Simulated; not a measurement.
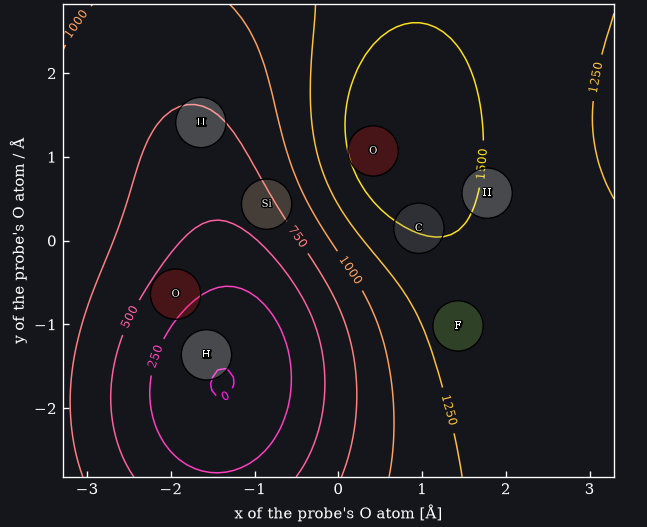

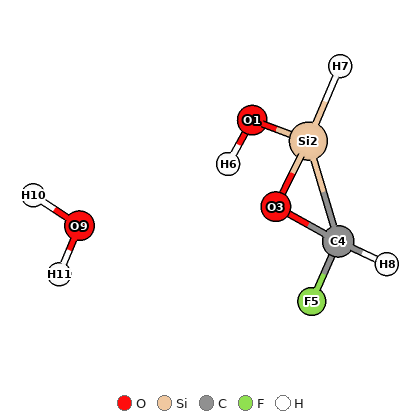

Energy landscape of CH₃FO₂Si (SMILES O[SiH]1OC1F) with the probe H2O. The probe is moved over a plane parallel to the molecule's main plane, 3.45 Å above it. First axis: x of the probe's O atom. Second axis: y of the probe's O atom. Nothing is relaxed (molecule and probe rigid, the probe upright with O nearest the plane). Grid: 15 × 13 points. Points are written as (first, second). Energies are in cm⁻¹, from the lowest grid point. Theory: RKS PBE-D4/def2-SVPD.

The picture shows contour lines labelled in cm⁻¹, labelled circles for the molecule's atoms, projected on the plane. Between grid points the surface is interpolated. The second picture is the structure at the lowest point.

Describe this landscape.

Answer. The lowest grid point is at (−1.41 Å, −1.88 Å). No other kind of well shows on this grid. The highest grid point, (0.94 Å, 1.41 Å), lies 1698 cm⁻¹ above the lowest. Fitted over the points near the minimum, the curvatures are about 0.062 and 0.11 eV/Å² along the soft and the stiff direction.

Each point was launched as `dft run input.yaml --threads 1 --pin off --max-ram 2560MiB --backend cpu --events-out ev --progress --plain --runs-dir out`. The whole map (195 points run) took 25 min on 1 thread of Arm Neoverse V2, with other jobs on the host.
